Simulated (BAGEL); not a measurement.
# PBE0/def2-SVP (density fitting with cc-pvqz-jkfit) run of CH8Si2 (SMILES [SiH3]C[SiH3])

What is the energy change on altering one bond length of CH8Si2 at PBE0/def2-SVP (density fitting with cc-pvqz-jkfit)? 

Program for the calculation: BAGEL 1.2.2.

1 further run of the same task is left out (set aside as unsound or not needed).

### Step 1. The molecule

CH8Si2 has 11 atoms, charge 0, and is taken as a singlet. SMILES: `[SiH3]C[SiH3]`. The coordinates come from a PBE0-D4/def2-TZVP relaxation.

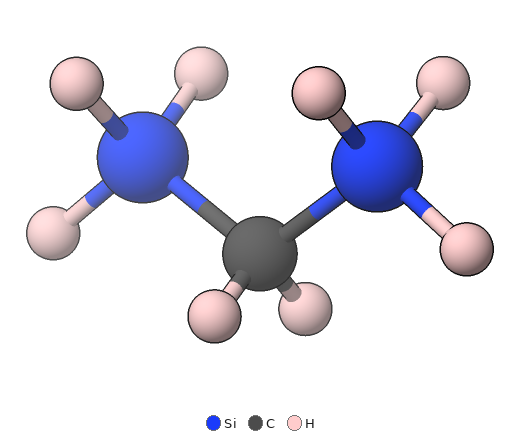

Viewed from a chosen angle; silicon blue, carbon dark grey, hydrogen pink.

### Step 2. The energy at PBE0/def2-SVP (density fitting with cc-pvqz-jkfit)

dft.json

```json
{ "bagel" : [

{
  "title" : "molecule",
  "basis" : "svp",
  "df_basis" : "cc-pvqz-jkfit",
  "angstrom" : true,
  "geometry" : [
    { "atom" : "Si", "xyz" : [   -1.158980,    1.034720,   -0.344660 ] },
    { "atom" : "C", "xyz" : [   -0.286340,   -0.621440,   -0.365590 ] },
    { "atom" : "Si", "xyz" : [    1.335180,   -0.652340,    0.569590 ] },
    { "atom" : "H", "xyz" : [   -2.435800,    0.976800,   -1.106490 ] },
    { "atom" : "H", "xyz" : [   -0.293510,    2.078920,   -0.955560 ] },
    { "atom" : "H", "xyz" : [   -1.463790,    1.436810,    1.054620 ] },
    { "atom" : "H", "xyz" : [   -0.954100,   -1.377620,    0.060730 ] },
    { "atom" : "H", "xyz" : [   -0.099440,   -0.908830,   -1.405770 ] },
    { "atom" : "H", "xyz" : [    1.110650,   -0.304370,    1.998260 ] },
    { "atom" : "H", "xyz" : [    2.282060,    0.336720,   -0.011600 ] },
    { "atom" : "H", "xyz" : [    1.964060,   -1.999380,    0.506460 ] }
  ]
},
{
  "title" : "ks",
  "xc_func" : "pbe0"
},
{
  "title" : "print",
  "file" : "orbitals.molden",
  "orbitals" : true
}

]}
```

Run with:

```console
$ BAGEL_NUM_THREADS=1 BAGEL dft.json > dft.out
```

What it wrote:

```text
* using 1 threads per process

  ===============================================================
  ===============================================================

  *** Geometry ***

  { "atom" : "Si", "xyz" : [     -2.190155,      1.955337,     -0.651313 ] },
  { "atom" : "C", "xyz" : [     -0.541104,     -1.174351,     -0.690865 ] },
  { "atom" : "Si", "xyz" : [      2.523125,     -1.232744,      1.076369 ] },
  { "atom" : "H", "xyz" : [     -4.602995,      1.845884,     -2.090963 ] },
  { "atom" : "H", "xyz" : [     -0.554654,      3.928589,     -1.805747 ] },
  { "atom" : "H", "xyz" : [     -2.766162,      2.715177,      1.992943 ] },
  { "atom" : "H", "xyz" : [     -1.802988,     -2.603325,      0.114763 ] },
  { "atom" : "H", "xyz" : [     -0.187914,     -1.717440,     -2.656520 ] },
  { "atom" : "H", "xyz" : [      2.098824,     -0.575176,      3.776164 ] },
  { "atom" : "H", "xyz" : [      4.312468,      0.636309,     -0.021921 ] },
  { "atom" : "H", "xyz" : [      3.711535,     -3.778281,      0.957071 ] },

  Number of auxiliary basis functions:      810

  Since a DF basis is specified, we compute 2- and 3-index integrals:
    o Being stored without compression. Storage requirement is 0.052 GB

  Number of basis functions:       90
  Number of electrons      :       42

    * METHOD: MOLECULE                             1.10

  *** Kohn-Sham DFT ***

    * Removing 19379 points whose weight is below 1.00e-10
    * Grid points: 144587

  === Nuclear Repulsion ===
   151.5299506615

       - DIIS with orbital gradients will be used.

  === KS iteration (pbe0 / svp) ===
      0       -596.87957871          0.10610050           0.70
      1       -603.38438994          0.07697262           0.62
      2       -587.89702772          0.17539356           0.55
      3       -606.11622383          0.13170239           0.68
      4       -611.83186536          0.11246067           0.72
      5       -613.17223985          0.10616477           0.75
      6       -613.18398252          0.10624226           0.60
      7       -607.64332292          0.07078339           0.71
      8       -610.72470871          0.10137139           0.91
      9       -615.41456911          0.08966265           0.94
     10       -619.35694288          0.06197363           0.94
     11       -619.57277204          0.05881898           0.86
     12       -619.47597133          0.06019413           0.64
     13       -619.67192515          0.05633102           0.56
     14       -621.34492629          0.00796589           0.56
     15       -621.37936975          0.00145170           0.63
     16       -621.38081928          0.00035038           0.54
     17       -621.38088281          0.00007821           0.60
     18       -621.38088657          0.00001139           0.72
     19       -621.38088663          0.00000200           0.74
     20       -621.38088663          0.00000040           0.73
     21       -621.38088663          0.00000009           0.72
     22       -621.38088663          0.00000003           0.71
     23       -621.38088663          0.00000002           0.74
     24       -621.38088663          0.00000000           0.70
    * SCF iteration converged.

    * Permanent dipole moment:
           (    0.124406,     0.270031,     0.158823) a.u.

    * METHOD: KS                                  18.65

    * METHOD: PRINT                                0.02

  ===============================================================
```

Wall time 22 s (1 thread of Intel Xeon 6975P-C (Granite Rapids), shared host); peak memory 0.6 GiB.

### Step 3. The distorted shape, same level

input.json

```json
{ "bagel": [

{
  "title": "molecule",
  "basis": "svp",
  "df_basis": "cc-pvqz-jkfit",
  "angstrom": true,
  "geometry": [
    { "atom": "Si", "xyz": [      -0.793215,       0.552222,      -2.023762 ] },
    { "atom": "C", "xyz": [       0.079425,      -1.103938,      -2.044692 ] },
    { "atom": "Si", "xyz": [       1.700945,      -1.134838,      -1.109512 ] },
    { "atom": "H", "xyz": [      -2.070035,       0.494302,      -2.785592 ] },
    { "atom": "H", "xyz": [       0.072255,       1.596422,      -2.634662 ] },
    { "atom": "H", "xyz": [      -1.463790,       1.436810,       1.054620 ] },
    { "atom": "H", "xyz": [      -0.588335,      -1.860118,      -1.618372 ] },
    { "atom": "H", "xyz": [       0.266325,      -1.391328,      -3.084872 ] },
    { "atom": "H", "xyz": [       1.476415,      -0.786868,       0.319158 ] },
    { "atom": "H", "xyz": [       2.647825,      -0.145778,      -1.690702 ] },
    { "atom": "H", "xyz": [       2.329825,      -2.481878,      -1.172642 ] }
  ]
},

{
  "title": "ks",
  "xc_func": "pbe0"
},

{
  "title": "print",
  "file": "orbitals.molden",
  "orbitals": true
}

]}
```

Run with:

```console
$ BAGEL_NUM_THREADS=1 BAGEL input.json > input.out
```

What it wrote:

```text
* using 1 threads per process

  ===============================================================
  ===============================================================

  *** Geometry ***

  { "atom" : "Si", "xyz" : [     -1.498959,      1.043548,     -3.824356 ] },
  { "atom" : "C", "xyz" : [      0.150091,     -2.086140,     -3.863908 ] },
  { "atom" : "Si", "xyz" : [      3.214320,     -2.144533,     -2.096674 ] },
  { "atom" : "H", "xyz" : [     -3.911799,      0.934095,     -5.264006 ] },
  { "atom" : "H", "xyz" : [      0.136542,      3.016800,     -4.978790 ] },
  { "atom" : "H", "xyz" : [     -2.766162,      2.715177,      1.992943 ] },
  { "atom" : "H", "xyz" : [     -1.111792,     -3.515114,     -3.058280 ] },
  { "atom" : "H", "xyz" : [      0.503281,     -2.629229,     -5.829563 ] },
  { "atom" : "H", "xyz" : [      2.790020,     -1.486965,      0.603121 ] },
  { "atom" : "H", "xyz" : [      5.003664,     -0.275480,     -3.194964 ] },
  { "atom" : "H", "xyz" : [      4.402731,     -4.690070,     -2.215972 ] },

  Number of auxiliary basis functions:      810

  Since a DF basis is specified, we compute 2- and 3-index integrals:
    o Being stored without compression. Storage requirement is 0.052 GB

  Number of basis functions:       90
  Number of electrons      :       42

    * METHOD: MOLECULE                             1.09

  *** Kohn-Sham DFT ***

    * Removing 18325 points whose weight is below 1.00e-10
    * Grid points: 145641

  === Nuclear Repulsion ===
   147.5669417800

       - DIIS with orbital gradients will be used.

  === KS iteration (pbe0 / svp) ===
      0       -596.84186367          0.10470281           0.87
      1       -603.16565792          0.07600073           0.85
      2       -590.46655074          0.16395539           0.78
      3       -605.17342373          0.11689950           0.61
      4       -613.67811422          0.10436805           0.79
      5       -611.27624836          0.10526802           0.78
      6       -611.25546098          0.10521331           0.86
      7       -603.25465700          0.07756187           0.84
      8       -609.17375253          0.08115504           0.81
      9       -619.90693167          0.04115651           0.62
     10       -620.62088390          0.03017307           0.64
     11       -619.69556284          0.02828680           0.66
     12       -620.72096724          0.01886017           0.61
     13       -620.92673571          0.01261806           0.59
     14       -621.03886871          0.00899440           0.62
     15       -621.18727446          0.00456794           0.60
     16       -621.20729710          0.00250176           0.66
     17       -621.20829885          0.00215821           0.69
     18       -621.21242500          0.00138563           0.78
     19       -621.21391063          0.00087413           0.85
     20       -621.21492399          0.00007089           0.84
     21       -621.21492803          0.00003015           0.79
     22       -621.21492910          0.00000608           0.75
     23       -621.21492915          0.00000096           0.69
     24       -621.21492915          0.00000032           0.62
     25       -621.21492915          0.00000016           0.60
     26       -621.21492915          0.00000002           0.75
     27       -621.21492915          0.00000001           0.69
    * SCF iteration converged.

    * Permanent dipole moment:
           (   -0.192533,     0.652414,     1.095907) a.u.

    * METHOD: KS                                  21.25

    * METHOD: PRINT                                0.02

  ===============================================================
```

Run time: 25 s. Hardware: 1 thread of Intel Xeon 6975P-C (Granite Rapids), shared host; peak memory 0.61 GiB.

### Step 4. Summary of results

Level: PBE0/def2-SVP (density fitting with cc-pvqz-jkfit).

| quantity | value |
| --- | --- |
| first shape: total energy | -621.38089 Eh |
| first shape: dipole moment | 0.86 D |
| first shape: HOMO energy | -8.81 eV |
| first shape: LUMO energy | 0.72 eV |
| first shape: HOMO–LUMO gap | 9.53 eV |
| distorted shape: total energy | -621.21493 Eh |
| distorted shape: dipole moment | 3.28 D |
| distorted shape: HOMO energy | -6.29 eV |
| distorted shape: LUMO energy | -3.47 eV |
| distorted shape: HOMO–LUMO gap | 2.82 eV |
| energy change with the Si1–H6 bond stretched from 1.487 to 3.272 Å | 4.516 eV |

One bond (distorted shape) is far stretched, which a spin-restricted single reference describes badly; a broken-symmetry solution may lie lower. With the Si1–H6 bond stretched from 1.487 to 3.272 Å the energy rises by 4.52 eV (104 kcal/mol). The first shape isn't relaxed at this level, so the change isn't measured from a minimum. A restricted reference can't describe the breaking bond well at this length.
